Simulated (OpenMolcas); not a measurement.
## Run report: Pr⁴⁺ complex, multiconfigurational calculation

- system: Pr⁴⁺ with 4 ligands (F; tetrahedron, 2.03 Å), with no charges around it.
- method: state-averaged CASSCF, active space 1 electron in the shell 4f, basis ANO-RCC-VDZP on the metal and ANO-RCC-VDZP on the ligands, DKH2 scalar Hamiltonian, spin-orbit coupling by RASSI with atomic mean-field integrals (OpenMolcas)

**Input file**
```
&GATEWAY
Coord
5

Pr 0.0 0.0 0.0
F 1.172021 1.172021 1.172021
F 1.172021 -1.172021 -1.172021
F -1.172021 1.172021 -1.172021
F -1.172021 -1.172021 1.172021
Basis=Pr.ANO-RCC-VDZP,F.ANO-RCC-VDZP
Group=NoSym
NoMove
AngMom=0.0 0.0 0.0
AMFI
RICD
&SEWARD
&RASSCF
FileOrb=start.orb
Symmetry=1
Spin=2
nActEl=1 0 0
Inactive=47
Ras2=7
CIRoot=7 7 1
SDav=7
CIMx=300
Iter=150 100
PrWF=0.3
OrbListing=Nothing
MaxOrb=0
LevShft=1.0
>>> COPY $Project.JobIph JOB001
&RASSI
NrOfJobIphs=1 7
1 2 3 4 5 6 7
IphNames
JOB001
EJob
SpinOrbit
DIPRint=1.0
SOCoupling=1000.0
Subsets=2
Property=9
'ANGMOM' 1 'ANGMOM' 2 'ANGMOM' 3 'MLTPL  1' 1 'MLTPL  1' 2 'MLTPL  1' 3
'AMFI' 1 'AMFI' 2 'AMFI' 3
SOProperty=3
'ANGMOM' 1 'ANGMOM' 2 'ANGMOM' 3
```

The file start.orb holds starting orbitals from an earlier step. A driver script formed the levels outside the program, from RASSI's spin-orbit matrix and the active-space energies, averaged over the components of each term or state.

Command:
```bash
OMP_NUM_THREADS=1 MOLCAS_MEM=2457 MOLCAS_PROJECT=a pymolcas a.inp > a.log  # once for each step of the input, in one work folder
```

**Output (extracts)**
```
--- SEWARD ---
Basis set label: PR.ANO-RCC...7S6P4D2F1G.

      Electronic valence basis set:
      ------------------
      Associated Effective Charge  59.000000 au
      Associated Actual Charge     59.000000 au
      Nuclear Model: Point charge

      Shell  nPrim  nBasis  Cartesian Spherical Contaminant
         s      25       7        X
         p      22       6        X
         d      15       4                 X
         f      11       2                 X
         g       4       1                 X
                  Relativistic Douglas-Kroll-Hess integrals:
                    - DKH order of Hamiltonian: 2
                    - DKH order of Properties : 0
                  Atomic mean-field integrals
--- RASSCF ---
Wave function specifications:
      -----------------------------

      Number of closed shell electrons          94
      Number of electrons in active shells       1
      Max number of holes in RAS1 space          0
      Max nr of electrons in RAS3 space          0
      Number of inactive orbitals               47
      Number of active orbitals                  7
      Number of secondary orbitals              70
      Spin quantum number                      0.5
      State symmetry                             1
Orbital specifications:
      -----------------------

      Symmetry species                           1
                                                 a
      Frozen orbitals                            0
      Inactive orbitals                         47
      Active orbitals                            7
      RAS1 orbitals                              0
      RAS2 orbitals                              7
      RAS3 orbitals                              0
      Secondary orbitals                        70
      Deleted orbitals                           0
      Number of basis functions                124
      Number of CSFs                             7
      Number of root(s) required                 7
      Iter CI   SX   CI       RASSCF       Energy    max ROT     max BLB   max BLB  Level Ln srch  Step   QN
          iter iter root      energy       change     param      element    value   shift minimum  type update
 Nr of preliminary CI iterations:   1
      Total energies have been shifted. Add                -9000.00 au
        1   1    9    0  -627.11231193    0.00E+00  -9.01E-02   25  86 1 -4.35E-01*  1.14   0.00    SX    NO
        2   1    9    0  -628.01371580   -9.01E-01*  3.13E-02   26  87 1 -1.13E-01*  0.77   0.00    SX    NO
        3   1    9    0  -628.19875542   -1.85E-01*  1.29E-02   29  89 1  5.52E-02*  0.87   0.00    SX    NO
        4   1    9    0  -628.23893798   -4.02E-02*  7.18E-03   37  55 1  2.50E-02*  0.89   0.00    SX    NO
        5   1    9    0  -628.25205672   -1.31E-02*  8.63E-03   25  56 1  1.41E-02*  0.90   2.37    LS   YES
        6   1    8    0  -628.25866710   -6.61E-03*  2.93E-03   27  88 1  1.29E-02*  0.91   1.14    QN   YES
        7   1    8    0  -628.25968425   -1.02E-03*  1.79E-03   25  77 1 -5.11E-03*  0.91   1.63    LS   YES
        8   1    8    0  -628.25986078   -1.77E-04* -1.72E-03   29  89 1 -4.78E-03*  0.91   1.02    QN   YES
        9   1    8    0  -628.26004240   -1.82E-04* -1.09E-03   27  88 1 -1.95E-03*  0.91   1.64    LS   YES
       10   1    8    0  -628.26007412   -3.17E-05* -3.49E-04   21  82 1  2.50E-03*  0.91   0.99    QN   YES
       11   1    7    0  -628.26010973   -3.56E-05* -3.64E-04   29  89 1  9.11E-04*  0.91   2.05    LS   YES
       12   1    7    0  -628.26012239   -1.27E-05* -2.02E-04   17  87 1  1.13E-03*  0.91   1.01    QN   YES
       13   1    6    0  -628.26012748   -5.09E-06* -1.00E-04   26  87 1  4.17E-04*  0.91   1.50    LS   YES
       14   1    6    0  -628.26012811   -6.33E-07*  8.03E-05   25  86 1  3.92E-04*  0.91   1.00    QN   YES
       15   1    6    0  -628.26012892   -8.13E-07*  4.84E-05   17  87 1 -1.27E-04*  0.91   1.60    LS   YES
       16   1    6    0  -628.26012909   -1.68E-07* -4.94E-05   25  86 1 -1.03E-04*  0.91   1.00    QN   YES
       17   1    6    0  -628.26012921   -1.22E-07* -5.40E-05   25  86 1 -5.89E-05   0.91   2.09    LS   YES
       18   1    5    0  -628.26012926   -4.50E-08* -1.50E-05   16  86 1  7.59E-05   0.91   0.99    QN   YES
       19   1    5    0  -628.26012927   -1.37E-08*  1.25E-05   16  86 1  2.27E-05   0.91   1.70    QN   YES
       20   1    4    0  -628.26012927   -3.35E-09  -2.47E-06   18  88 1 -8.87E-06   0.91   2.50    QN   YES
      Convergence after 20 iterations
       21   1    4    0  -628.26012927   -6.49E-10  -2.47E-06   16  86 1 -5.93E-06   0.91   2.50    QN   YES
      Natural orbitals and occupation numbers for root  1
      sym 1:   1.000000   0.000000   0.000000  -0.000000   0.000000   0.000000   0.000000
      Natural orbitals and occupation numbers for root  2
      sym 1:   0.000000   0.000000   1.000000   0.000000   0.000000  -0.000000   0.000000
      Natural orbitals and occupation numbers for root  3
      sym 1:   0.000000   0.000000  -0.000000   1.000000   0.000000   0.000000   0.000000
::    RASSCF root number  1 Total energy:  -9628.26279219
::    RASSCF root number  2 Total energy:  -9628.26279219
::    RASSCF root number  3 Total energy:  -9628.26279219
::    RASSCF root number  4 Total energy:  -9628.26056048
::    RASSCF root number  5 Total energy:  -9628.26056048
::    RASSCF root number  6 Total energy:  -9628.26056048
::    RASSCF root number  7 Total energy:  -9628.25084689
--- RASSI ---
SPIN-FREE ENERGIES:
  (Shifted by EMIN (a.u.) =      -9628.2627921933)

 SF State       Relative EMIN(au)   Rel lowest level(eV)    D:o, cm**(-1)

     1             0.0000000000        0.0000000000              0.0000
     2             0.0000000000        0.0000000000              0.0000
     3             0.0000000000        0.0000000000              0.0000
     4             0.0022317133        0.0607280124            489.8045
     5             0.0022317133        0.0607280124            489.8045
     6             0.0022317133        0.0607280124            489.8045
     7             0.0119453001        0.3250481748           2621.6903
     Dipole printing threshold changed to   1.00000000E+00

++ Dipole transition strengths (spin-free states):
   -----------------------------------------------
     for osc. strength at least  1.00000000E+00

  ( Max oscillator strength is only    4.6479673850201203E-007 )
--
Eigenvalues of complex Hamiltonian:
   -----------------------------------
  (Shifted by EMIN (a.u.) =      -9628.2627921933)

 SO State       Relative EMIN(au)   Rel lowest level(eV)    D:o, cm**(-1)

     1            -0.0072545842        0.0000000001              0.0000
     2            -0.0072545842        0.0000000001              0.0000
     3            -0.0072545842        0.0000000000              0.0000
     4            -0.0072545842        0.0000000000              0.0000
     5            -0.0029900797        0.1160430792            935.9506
     6            -0.0029900797        0.1160430792            935.9506
     7             0.0059479902        0.3592603511           2897.6301
     8             0.0059479902        0.3592603511           2897.6301
     9             0.0075183572        0.4019922153           3242.2859
    10             0.0075183572        0.4019922153           3242.2859
    11             0.0075183572        0.4019922154           3242.2859
    12             0.0075183572        0.4019922154           3242.2859
    13             0.0151549835        0.6097954028           4918.3316
    14             0.0151549835        0.6097954028           4918.3316
Weights of the five most important spin-orbit-free states for each spin-orbit state.

 SO State  Total energy (au)           Spin-free states, spin, and weights
 -------------------------------------------------------------------------------------------------------
    1        -0.007255       3 0.5  0.3226    1 0.5  0.2562    2 0.5  0.1315    5 0.5  0.1254    4 0.5  0.0917
    2        -0.007255       3 0.5  0.3048    1 0.5  0.2884    5 0.5  0.1277    2 0.5  0.1170    4 0.5  0.0984
    3        -0.007255       2 0.5  0.3529    1 0.5  0.2058    3 0.5  0.1515    6 0.5  0.1210    4 0.5  0.1004
    4        -0.007255       2 0.5  0.3456    1 0.5  0.1966    3 0.5  0.1681    6 0.5  0.1290    4 0.5  0.0959
    5        -0.002990       6 0.5  0.2744    5 0.5  0.2744    4 0.5  0.2744    7 0.5  0.1769    2 0.5  0.0000
    6        -0.002990       6 0.5  0.2744    5 0.5  0.2744    4 0.5  0.2744    7 0.5  0.1769    2 0.5  0.0000
    7         0.005948       2 0.5  0.3333    1 0.5  0.3333    3 0.5  0.3333    4 0.5  0.0000    6 0.5  0.0000
    8         0.005948       2 0.5  0.3333    1 0.5  0.3333    3 0.5  0.3333    4 0.5  0.0000    6 0.5  0.0000
    9         0.007518       5 0.5  0.3340    6 0.5  0.2585    3 0.5  0.1647    4 0.5  0.1177    1 0.5  0.0686
   10         0.007518       5 0.5  0.3360    6 0.5  0.2526    3 0.5  0.1631    4 0.5  0.1217    1 0.5  0.0706
   11         0.007518       4 0.5  0.3512    6 0.5  0.2189    5 0.5  0.1401    2 0.5  0.1364    1 0.5  0.1234
   12         0.007518       4 0.5  0.3563    6 0.5  0.2170    2 0.5  0.1375    5 0.5  0.1369    1 0.5  0.1237
```

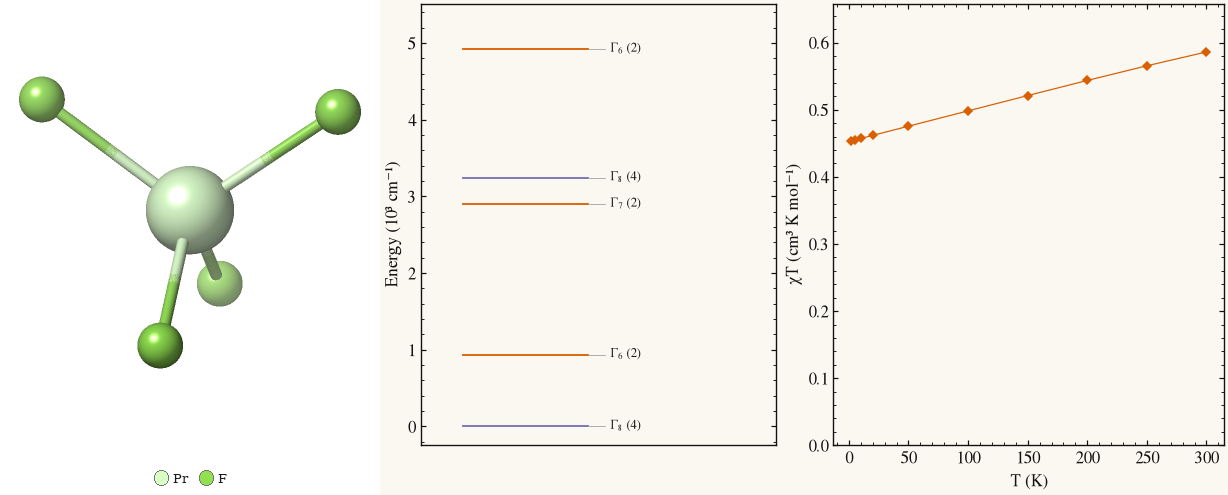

Pr⁴⁺ (4f) with 4 ligands, F⁻, at 2.03 Å (arrangement: tetrahedron, Td), and its levels and susceptibility. Labels give the representation in O, Td, D4 or D3 as the site allows (double group for half-integer spin) where it could be assigned and, in brackets, the degeneracy; spin-free states, where drawn, share the zero of the spin-orbit levels. Powder susceptibility by Van Vleck's formula. The ground level is Γ₈, 4-fold degenerate, 100 % from states of spin multiplicity 2, effective J = 2.52, with |mJ| = 1/2 the largest share (50 %). The next level lies at 936 cm⁻¹ (Γ₆). The lowest J multiplet spreads over 936 cm⁻¹. χT is 0.453 cm³ K mol⁻¹ at 2 K and 0.586 at 300 K, an effective moment of 2.17 μB. The active orbitals hold 96 to 99 % metal character (Löwdin), and the Mulliken charge of the metal is +2.56.

**Key numbers**

- outcome: converged
- energy of the lowest spin-free term: −9628.26279 hartree
- energy of the lowest spin-orbit level: −9628.27005 hartree
- largest spread among components of a term: 0.0 cm⁻¹
- hardware: 1 thread of Arm Neoverse V1, 24 GiB of memory available, shared host
- wall time: 25 s
- peak memory: 0.6 GiB

**Notes**

Caveats: covalent bonds, ligand orbitals missing from the active space; distances are set from ionic radii, not optimised.
